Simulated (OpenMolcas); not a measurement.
# A workflow on triplet BF

We compute a single-point energy (UHF/STO-3G), then the energy (CASSCF(2,2)/STO-3G), then the energy (CASPT2(2,2)/STO-3G), then a single-point energy (SC-NEVPT2(2,2)/STO-3G), then a single-point energy (MRCI(2,2)/STO-3G) of triplet BF. 

The results are computed with OpenMolcas 26.06.

**1. The system as given**

BF has 2 atoms, charge 0, and is taken as a triplet. As SMILES of the parent species, `[B]F`. The shape is that of a GFN2-xTB optimisation. That shape belongs to the parent species and isn't relaxed for this state.

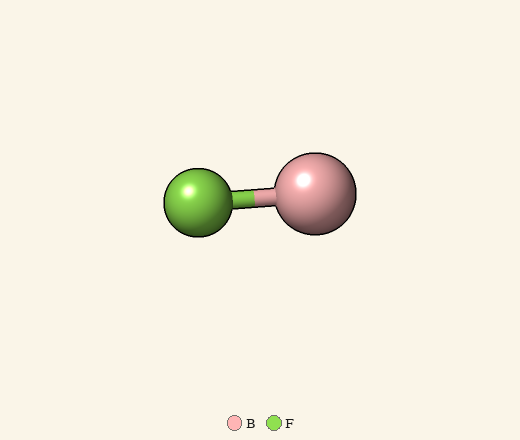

The structure, seen from a chosen angle (boron pink, fluorine green).

**2. The energy at UHF/STO-3G (run 1)**

The input, step1.inp:

```
&GATEWAY
BASLIB=$CurrDir
COORD
2
angstrom
B        0.000000       0.000000       0.000000
F        0.000000       0.000000       1.244390
BASIS=STO-3G
GROUP=NoSym
&SEWARD
&SCF
UHF
SPIN=3
SCRAMBLE=0.25
PRORBITALS=1 1
```

The basis set STO-3G is read from a file made from the Basis Set Exchange's data (not shown).

Started as:

```
$ export MOLCAS_MEM=1860
$ pymolcas step1.inp > step1.log
```

Output:

```text
--- Start Module: gateway ---
[...]
--- Stop Module: gateway /rc=_RC_ALL_IS_WELL_ ---
--- Start Module: seward ---
[...]
      Basis functions           10
--- Stop Module: seward /rc=_RC_ALL_IS_WELL_ ---
--- Start Module: scf ---
[...]
       Convergence after  14 Iterations
[...]
::    Total SCF energy                               -122.2620072604
[...]
      Total spin, S                                     1.0033565644
[...]
      Total electronic charge=   14.000000
      Total            charge=   -0.000000
[...]
      Dipole Moment (debye):
      Origin of the operator (angstrom)=    0.0000    0.0000    0.7878
                   X= -5.3677E-08               Y= -3.0314E-07               Z= -6.5544E-01           Total=  6.5544E-01
      Quadrupole Moment (debye*angstrom):
[...]
--- Stop Module: scf /rc=_RC_ALL_IS_WELL_ ---
[...]
```

Wall time 1.8 s (1 thread of Arm Neoverse V1, shared host); peak memory 0.37 GiB.

**3. The energy at CASSCF(2,2)/STO-3G (run 2)**

The input, step2.input:

```
&gateway
  baslib = $CurrDir
  coord
  2
  angstrom
  B        0.000000       0.000000       0.000000
  F        0.000000       0.000000       1.244390
  basis = STO-3G
  group = NoSym

&seward

&rasscf
  fileorb = $CurrDir/step1.UnaOrb
  spin = 3
  nactel = 2 0 0
  inactive = 6
  ras2 = 2
  orblisting = Nothing
```

The basis set STO-3G is read from a file made from the Basis Set Exchange's data (not shown).

Started as:

```
$ export MOLCAS_MEM=1860
$ pymolcas step2.input > step2.log
```

Output:

```text
--- Start Module: gateway ---
[...]
--- Stop Module: gateway /rc=_RC_ALL_IS_WELL_ ---
--- Start Module: seward ---
[...]
      Basis functions           10
--- Stop Module: seward /rc=_RC_ALL_IS_WELL_ ---
--- Start Module: rasscf ---
[...]
      Number of active orbitals                  2
[...]
      Spin quantum number                      1.0
[...]
      Active orbitals                            2
[...]
      Number of CSFs                             1
[...]
      Number of root(s) required                 1
[...]
      Convergence after  8 iterations
[...]
      printout of CI-coefficients larger than  0.05 for root  1
      energy=    -122.260446
      conf/sym  11     Coeff  Weight
             1  uu   1.00000 1.00000
      Natural orbitals and occupation numbers for root  1
      sym 1:   1.000000   1.000000
      ************************************************************************************************************************
      *                                                    Final results                                                     *
[...]
::    RASSCF root number  1 Total energy:   -122.26044589
[...]
      Total electronic charge=   14.000000
      Total            charge=   -0.000000
[...]
      Dipole Moment (debye):
      Origin of the operator (angstrom)=    0.0000    0.0000    0.7878
                   X=  1.4440E-06               Y= -1.1566E-07               Z= -6.8882E-01           Total=  6.8882E-01
      Quadrupole Moment (debye*angstrom):
[...]
--- Stop Module: rasscf /rc=_RC_ALL_IS_WELL_ ---
[...]
```

Wall time 1.8 s (1 thread of Arm Neoverse V1, shared host); peak memory 0.37 GiB.

**4. A single-point energy at CASPT2(2,2)/STO-3G (run 3)**

The input, step3.inp:

```
&GATEWAY
 BasLib = $CurrDir
 Coord
 2
 angstrom
 B        0.000000       0.000000       0.000000
 F        0.000000       0.000000       1.244390
 Basis = STO-3G
 Group = NoSym

&SEWARD

&RASSCF
 FileOrb = $CurrDir/step2.RasOrb
 Spin = 3
 Nactel = 2 0 0
 Inactive = 6
 Ras2 = 2
 OrbListing = Nothing

&CASPT2
 Imaginary = 0.1
 Frozen = 2
```

The basis set STO-3G is read from a file made from the Basis Set Exchange's data (not shown).

Started as:

```
$ export MOLCAS_MEM=1860
$ pymolcas step3.inp > step3.log
```

Output:

```text
--- Start Module: gateway ---
[...]
--- Stop Module: gateway /rc=_RC_ALL_IS_WELL_ ---
[...]
      Basis functions           10
[...]
--- Start Module: rasscf ---
[...]
      Number of active orbitals                  2
[...]
      Spin quantum number                      1.0
[...]
      Active orbitals                            2
[...]
      Number of CSFs                             1
[...]
      Number of root(s) required                 1
[...]
      Convergence after  4 iterations
[...]
      printout of CI-coefficients larger than  0.05 for root  1
      energy=    -122.260446
      conf/sym  11     Coeff  Weight
             1  uu   1.00000 1.00000
      Natural orbitals and occupation numbers for root  1
      sym 1:   1.000000   1.000000
      ************************************************************************************************************************
      *                                                    Final results                                                     *
[...]
::    RASSCF root number  1 Total energy:   -122.26044589
[...]
      Total electronic charge=   14.000000
      Total            charge=   -0.000000
[...]
      Dipole Moment (debye):
      Origin of the operator (angstrom)=    0.0000    0.0000    0.7878
                   X=  2.9179E-07               Y= -1.2726E-08               Z= -6.8882E-01           Total=  6.8882E-01
      Quadrupole Moment (debye*angstrom):
[...]
--- Stop Module: rasscf /rc=_RC_ALL_IS_WELL_ ---
--- Start Module: caspt2 ---
[...]
 ###    WARNING: User changed nr of frozen orbitals.                         ###
 ###############################################################################
[...]
      E2 (Variational):          -0.0387272444
      Total energy:            -122.2991731307
[...]
      Reference weight:           0.98252
[...]
::    CASPT2 Root  1     Total energy:   -122.29917313
[...]
--- Stop Module: caspt2 /rc=_RC_ALL_IS_WELL_ ---
[...]
```

It took 1.8 s on 1 thread of Arm Neoverse V1, shared host; peak memory 0.37 GiB.

**5. The energy at SC-NEVPT2(2,2)/STO-3G (run 4)**

The input, step4.input:

```
&GATEWAY
 BASLIB
 $CurrDir
 COORD
 2
 angstrom
 B        0.000000       0.000000       0.000000
 F        0.000000       0.000000       1.244390
 BASIS
 STO-3G
 GROUP
 NoSym

&SEWARD

&RASSCF
 FILEORB
 $CurrDir/step2.RasOrb
 SPIN
 3
 NACTEL
 2 0 0
 INACTIVE
 6
 RAS2
 2
 ORBLISTING
 Nothing

&CASPT2
 SC-NEVPT2
 FROZEN
 2
```

The basis set STO-3G is read from a file made from the Basis Set Exchange's data (not shown).

Started as:

```
$ export MOLCAS_MEM=1860
$ pymolcas step4.input > step4.log
```

Output:

```text
--- Start Module: gateway ---

                                              &GATEWAY

                       available to each process: 1.9 GB of memory, 1 thread

 Basis Set     1 Label: B.STO-3G
 Basis set is read from library:.
 basistype.tbl is not found

 Basis Set     2 Label: F.STO-3G
 Basis set is read from library:.
 basistype.tbl is not found

++    Symmetry information:
      ---------------------

                    Character Table for C1

                             E
                    a        1  x, y, xy, Rz, z, xz, Ry, yz, Rx, I
--

++    Basis set information:
      ----------------------

      Basis set label: B.STO-3G.........

      Electronic valence basis set:
      ------------------
      Associated Effective Charge   5.000000 au
      Associated Actual Charge      5.000000 au
      Nuclear Model: Point charge

      Shell  nPrim  nBasis  Cartesian Spherical Contaminant
         s       6       2        X
         p       3       1        X

      Basis set label: F.STO-3G.........

[... 72 lines left out ...]
      Nuclear repulsion energy =   19.13626313
[... 76 lines left out ...]
      Convergence after  4 iterations
[... 10 lines left out ...]
      printout of CI-coefficients larger than  0.05 for root  1
[... 1 line left out ...]
      conf/sym  11     Coeff  Weight
[... 6 lines left out ...]
      *                                                    Final results                                                     *
[... 6 lines left out ...]
      RASSCF energy for state  1                   -122.26044589
[... 12 lines left out ...]
::    RASSCF root number  1 Total energy:   -122.26044589
[... 29 lines left out ...]
      Dipole Moment (debye):
[... 28 lines left out ...]
      Spin density orbitals for root   1 are written to the SPDORB.1 file
[... 56 lines left out ...]
      Imaginary shift                            0.00
[... 11 lines left out ...]
++ NEVPT2 computation for group   1

********************************************************************************
 Multi-State initialization phase begins for group   1
--------------------------------------------------------------------------------
********************************************************************************
 Compute H0 matrices for state    1
--------------------------------------------------------------------------------
--------------------------------------------------------------------------------
 H0 matrices have been computed.

********************************************************************************
  NEVPT2 EQUATION SOLUTION
--------------------------------------------------------------------------------
 ###############################################################################
 ###    Location: AixRd                                                      ###
 ###    File: LUCIEX                                                         ###
 ###    Premature abort while reading buffer from disk                       ###
 ###    End of file reached                                                  ###
 ###############################################################################

--- Stop Module: caspt2 /rc=-6 ---

.########################.
.# Non-zero return code #.
.########################.

    Timing: Wall=1.53 User=1.13 System=0.38
```

Wall time 1.8 s (1 thread of Arm Neoverse V1, shared host); peak memory 0.37 GiB.

The job broke off with an error.

**6. The energy at MRCI(2,2)/STO-3G (run 5)**

The input, step5.inp:

```
* BF MRCI

&GATEWAY
 BasLib=$CurrDir
 Coord
 2
 angstrom
 B        0.000000       0.000000       0.000000
 F        0.000000       0.000000       1.244390
 Basis=STO-3G
 Group=NoSym

&SEWARD

&RASSCF
 FileOrb=$CurrDir/step2.RasOrb
 Spin=3
 Nactel=2 0 0
 Inactive=6
 Ras2=2
 OrbListing=Nothing

&MOTRA
 LumOrb
 Frozen=2

&GUGA
 Electrons=10
 Spin=3
 Inactive=4
 Active=2
 CIAll=1

&MRCI
 SDCI
```

The basis set STO-3G is read from a file made from the Basis Set Exchange's data (not shown).

Started as:

```
$ export MOLCAS_MEM=1860
$ pymolcas step5.inp > step5.log
```

Output:

```text
--- Start Module: gateway ---
[...]
--- Stop Module: gateway /rc=_RC_ALL_IS_WELL_ ---
[...]
      Basis functions           10
[...]
      Number of active orbitals                  2
[...]
      Spin quantum number                      1.0
[...]
      Active orbitals                            2
[...]
      Number of CSFs                             1
[...]
      Number of root(s) required                 1
[...]
      Convergence after  4 iterations
[...]
      printout of CI-coefficients larger than  0.05 for root  1
      energy=    -122.260446
      conf/sym  11     Coeff  Weight
             1  uu   1.00000 1.00000
      Natural orbitals and occupation numbers for root  1
      sym 1:   1.000000   1.000000
      ************************************************************************************************************************
      *                                                    Final results                                                     *
[...]
::    RASSCF root number  1 Total energy:   -122.26044589
[...]
      Dipole Moment (debye):
      Origin of the operator (angstrom)=    0.0000    0.0000    0.7878
                   X=  2.9179E-07               Y= -1.2726E-08               Z= -6.8882E-01           Total=  6.8882E-01
      Quadrupole Moment (debye*angstrom):
[...]
      *** WARNING: Default frozen orbitals is overwritten by user input.
      *** Default values:   2
[...]
--- Start Module: guga ---
[...]
--- Stop Module: guga /rc=_RC_ALL_IS_WELL_ ---
--- Start Module: mrci ---
[...]
       (But an ACPF correction will be computed)
       USE THE DEFAULT ACPF G-VALUE GFAC=  0.20000000000000001
[...]
                      CI ENERGY:  -122.30799278
[...]
                ACPF CORRECTION:    -0.00151023
[...]
      Total electronic charge=   14.000000
      Total            charge=   -0.000000
[...]
     ACPF CORRECTION:     -0.00151023
[...]
  CI State   1     Total energy:   -122.30799278     QDav:     -0.00190289     QACPF:     -0.00151023
[...]
--- Stop Module: mrci /rc=_RC_ALL_IS_WELL_ ---
[...]
```

It took 2.1 s on 1 thread of Arm Neoverse V1, shared host; peak memory 0.37 GiB.

**7. Summary of results**

| quantity | value |
| --- | --- |
| run 1, UHF/STO-3G: total energy | -122.26201 Eh |
| run 1, UHF/STO-3G: dipole moment | 0.66 D |
| run 1, UHF/STO-3G: HOMO energy (highest over α and β) | -4.58 eV |
| run 1, UHF/STO-3G: LUMO energy (lowest over α and β) | 6.81 eV |
| run 1, UHF/STO-3G: ⟨S²⟩ | 2.010 |
| run 2, CASSCF(2,2)/STO-3G: total energy | -122.26045 Eh |
| run 2, CASSCF(2,2)/STO-3G: dipole moment (CASSCF density) | 0.69 D |
| run 3, CASPT2(2,2)/STO-3G: total energy | -122.29917 Eh |
| run 3, CASPT2(2,2)/STO-3G: dipole moment (CASSCF density) | 0.69 D |
| run 5, MRCI(2,2)/STO-3G: total energy | -122.30799 Eh |
| run 5, MRCI(2,2)/STO-3G: dipole moment (CASSCF density) | 0.69 D |
| run 4, SC-NEVPT2(2,2)/STO-3G | no result (crashed) |

What this shows: 1 of the 5 runs did not end normally.
